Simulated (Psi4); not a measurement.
**TPSSh/cc-pVDZ run of C2H5NSi (SMILES C[SiH2]C#N)**

What is the vertical singlet–triplet gap of C2H5NSi at TPSSh/cc-pVDZ? The job is set up through a Python script.

Program for the calculation: Psi4 1.11.

**1. The molecule**

C2H5NSi: 9 atoms, total charge 0, spin state singlet. SMILES: `C[SiH2]C#N`. The shape is that of a PBE0-D4/def2-TZVP optimisation.

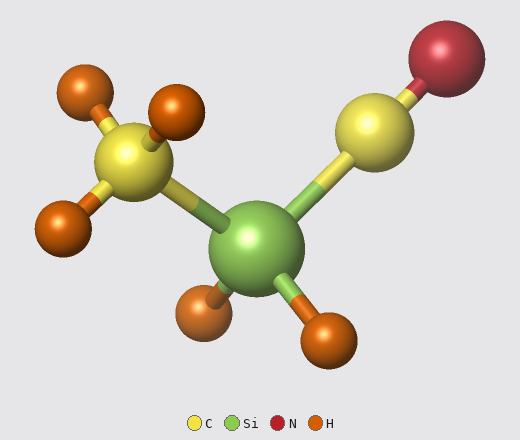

The structure, seen from a chosen angle (carbon yellow, silicon green, nitrogen red, hydrogen orange).

**2. A single-point energy at TPSSh/cc-pVDZ**

job.py reads:

```python
import psi4

psi4.set_memory(1600000000)
psi4.set_num_threads(1)
psi4.set_output_file('run.log', False)

geom = psi4.geometry("""
0 1
C     -0.672000     0.931100    -0.497500
Si    -0.146800    -0.554600     0.488300
C      1.638300    -0.910100     0.129800
N      2.747300    -1.112400    -0.107600
H     -0.554100     0.746100    -1.566800
H     -0.072800     1.803400    -0.229800
H     -1.721900     1.160400    -0.300900
H     -0.893300    -1.779400     0.117000
H     -0.236400    -0.330800     1.950300
symmetry c1
no_reorient
no_com
""")

psi4.set_options(dict(puream=True, e_convergence=1e-09, d_convergence=1e-08, scf_type='pk', dft_radial_points=99, dft_spherical_points=590))

result, w = psi4.energy('tpssh/cc-pVDZ', molecule=geom, return_wfn=True)
psi4.oeprop(w, 'MAYER_INDICES', 'MULLIKEN_CHARGES', 'QUADRUPOLE', title='TPSSH')
print('E =', round(result, 9))
```

On the command line:

```bash
python job.py
```

run.log:

```text
[...]
  Running in c1 symmetry.
[...]
  Nuclear repulsion =  138.089028915188720
[...]
  Multiplicity = 1
[...]
  Nalpha       = 19
  Nbeta        = 19
[...]
    Number of basis functions: 85
[...]
   @RKS iter   1:  -423.20073177438087   -4.53793e-01   8.71485e-03 ADIIS/DIIS
[...]
   @RKS iter  11:  -423.49473680860353   -5.28644e-12   9.16754e-09 DIIS
[...]
    Orbital Energies [Eh]
    ---------------------
    Doubly Occupied:
       1A    -66.037644     2A    -14.263741     3A    -10.139164
       4A    -10.136389     5A     -5.256392     6A     -3.605690
       7A     -3.603115     8A     -3.602865     9A     -0.880256
      10A     -0.710519    11A     -0.569395    12A     -0.441332
      13A     -0.420032    14A     -0.402334    15A     -0.360533
      16A     -0.353997    17A     -0.332719    18A     -0.318869
      19A     -0.316608
[...]
  @RKS Final Energy:  -423.49473680860353
   => Energetics <=
    Nuclear Repulsion Energy =            138.0890289151887202
    One-Electron Energy =                -854.6097639779974315
    Two-Electron Energy =                 329.6698973506225343
    DFT Exchange-Correlation Energy =     -36.6438990964173428
    Empirical Dispersion Energy =           0.0000000000000000
    VV10 Nonlocal Energy =                  0.0000000000000000
    Total Energy =                       -423.4947368086035340
[...]
 Multipole Moments:
 ------------------------------------------------------------------------------------
     Multipole            Electronic (a.u.)      Nuclear  (a.u.)        Total (a.u.)
 ------------------------------------------------------------------------------------
 L = 1.  Multiply by 2.5417464519 to convert [e a0] to [Debye]
 Dipole X            :        -38.2113767           36.8405888           -1.3707880
 Dipole Y            :         26.6799109          -26.1264085            0.5535023
 Dipole Z            :         -7.2154975            7.2690205            0.0535230
 Magnitude           :                                                    1.4792867
 L = 2.  Multiply by 1.3450342976 to convert [e a0^2] to [Debye ang]
 Quadrupole XX       :       -302.6585987          271.6869902          -30.9716085
 Quadrupole XY       :        123.4571051         -120.8027419            2.6543632
[...]
  Mulliken Charges: (a.u.)
   Center  Symbol    Alpha    Beta     Spin     Total
       1     C     3.10876  3.10876  0.00000 -0.21752
       2    SI     6.80793  6.80793  0.00000  0.38414
       3     C     3.07985  3.07985  0.00000 -0.15971
       4     N     3.56176  3.56176  0.00000 -0.12351
       5     H     0.46565  0.46565  0.00000  0.06870
       6     H     0.46564  0.46564  0.00000  0.06871
       7     H     0.46834  0.46834  0.00000  0.06333
       8     H     0.52104  0.52104  0.00000 -0.04207
       9     H     0.52104  0.52104  0.00000 -0.04207
   Total alpha = 19.00000, Total beta = 19.00000, Total charge = -0.00000
[...]
```

Standard output:

```text
E = -423.494736809
```

Run time: 33 s. Hardware: 1 thread of Intel Xeon 6975P-C (Granite Rapids), shared host; peak memory 1.1 GiB.

**3. The triplet, same level**

job.py reads:

```python
import psi4

psi4.set_memory(1600000000)
psi4.set_num_threads(1)
psi4.set_output_file('output.dat', False)

m = psi4.geometry("""
0 3
C     -1.26989596     1.75952399    -0.94013875
Si    -0.27741180    -1.04804211     0.92275327
C      3.09593831    -1.71983975     0.24528645
N      5.19164458    -2.10213134    -0.20333453
H     -1.04709725     1.40992466    -2.96082289
H     -0.13757206     3.40793209    -0.43425906
H     -3.25391941     2.19283820    -0.56861859
H     -1.68809235    -3.36257867     0.22109796
H     -0.44673126    -0.62512140     3.68553286
units au
symmetry c1
no_reorient
no_com
""")

options = {'basis': 'cc-pVDZ', 'reference': 'uks', 'puream': True, 'e_convergence': 1e-09, 'd_convergence': 1e-08, 'scf_type': 'pk', 'dft_radial_points': 99, 'dft_spherical_points': 590, 'maxiter': 100}
psi4.set_options(options)

energy_value, wavefunction = psi4.energy('TPSSH', return_wfn=True)
psi4.oeprop(wavefunction, 'MULLIKEN_CHARGES', 'MAYER_INDICES', 'WIBERG_LOWDIN_INDICES', title='TPSSH')
print('E =', round(energy_value, 9))
for k, v in sorted(psi4.core.scalar_variables().items()):
    print(f'{k:45s} {v:18.10f}')
```

On the command line:

```bash
python job.py
```

output.dat, shortened:

```text
[...]
  Running in c1 symmetry.
[...]
  Nuclear repulsion =  138.089028961511275
[...]
  Multiplicity = 3
[...]
  Nalpha       = 20
  Nbeta        = 18
[...]
    Number of basis functions: 85
[...]
   @UKS iter   1:  -422.68626308604428    6.06758e-02   1.07830e-02 ADIIS/DIIS
[...]
   @UKS iter  21:  -423.27116733028168   -8.75389e-12   9.98957e-09 DIIS
[...]
   @S^2 Observed:                2.005748212E+00
[...]
  @UKS Final Energy:  -423.27116733028168
   => Energetics <=
    Nuclear Repulsion Energy =            138.0890289615112749
    One-Electron Energy =                -854.2135104601902640
    Two-Electron Energy =                 329.5341044917673798
    DFT Exchange-Correlation Energy =     -36.6807903233700898
    Empirical Dispersion Energy =           0.0000000000000000
    VV10 Nonlocal Energy =                  0.0000000000000000
    Total Energy =                       -423.2711673302816848
[...]
 Multipole Moments:
 ------------------------------------------------------------------------------------
     Multipole            Electronic (a.u.)      Nuclear  (a.u.)        Total (a.u.)
 ------------------------------------------------------------------------------------
 L = 1.  Multiply by 2.5417464519 to convert [e a0] to [Debye]
 Dipole X            :        -37.7747389           36.8405886           -0.9341502
 Dipole Y            :         26.6038541          -26.1264086            0.4774455
 Dipole Z            :         -7.3117977            7.2690205           -0.0427771
 Magnitude           :                                                    1.0499623
[...]
  Mulliken Charges: (a.u.)
   Center  Symbol    Alpha    Beta     Spin     Total
       1     C     3.13620  3.05774  0.07846 -0.19395
       2    SI     6.89378  6.79904  0.09474  0.30718
       3     C     3.48963  2.63779  0.85183 -0.12742
       4     N     4.00097  3.07616  0.92481 -0.07714
       5     H     0.46823  0.46847 -0.00024  0.06330
       6     H     0.46823  0.46847 -0.00024  0.06330
       7     H     0.48314  0.46366  0.01948  0.05320
       8     H     0.52990  0.51434  0.01556 -0.04424
       9     H     0.52992  0.51432  0.01561 -0.04424
   Total alpha = 20.00000, Total beta = 18.00000, Total charge = -0.00000
[...]
```

On the terminal:

```text
E = -423.27116733
CURRENT ENERGY                                   -423.2711673303
CURRENT REFERENCE ENERGY                         -423.2711673303
DD SOLVATION ENERGY                                 0.0000000000
DFT FUNCTIONAL TOTAL ENERGY                      -423.2711673303
DFT TOTAL ENERGY                                 -423.2711673303
DFT VV10 ENERGY                                     0.0000000000
DFT XC ENERGY                                     -36.6807903234
GRID ELECTRONS ALPHA                               19.9999986206
GRID ELECTRONS BETA                                17.9999987426
GRID ELECTRONS TOTAL                               37.9999973632
NUCLEAR REPULSION ENERGY                          138.0890289615
ONE-ELECTRON ENERGY                              -854.2135104602
PCM POLARIZATION ENERGY                             0.0000000000
PE ENERGY                                           0.0000000000
SCF ITERATION ENERGY                             -423.2711673303
SCF ITERATIONS                                     21.0000000000
SCF TOTAL ENERGY                                 -423.2711673303
TWO-ELECTRON ENERGY                               329.5341044918
XC GRID RADIAL POINTS                              99.0000000000
XC GRID SPHERICAL POINTS                          590.0000000000
XC GRID TOTAL POINTS                           498217.0000000000
```

It took 85 s on 1 thread of Intel Xeon 6975P-C (Granite Rapids), shared host; peak memory 1.1 GiB.

**4. Summary of results**

At TPSSh/cc-pVDZ:

```
                                        quantity          value
                           singlet: total energy  -423.49474 Eh
                          singlet: dipole moment         3.76 D
                            singlet: HOMO energy       -8.62 eV
                            singlet: LUMO energy       -0.54 eV
                          singlet: HOMO–LUMO gap        8.07 eV
                           triplet: total energy  -423.27117 Eh
                          triplet: dipole moment         2.67 D
     triplet: HOMO energy (highest over α and β)       -2.93 eV
                                   triplet: ⟨S²⟩          2.006
vertical energy of the triplet above the singlet       6.084 eV
```

**Reading.** At this shape the triplet lies 6.08 eV (587 kJ/mol) above the singlet. Mulliken charges (singlet) run from -0.22 on C1 to +0.38 on Si2. Mulliken charges (triplet) run from -0.19 on C1 to +0.31 on Si2.
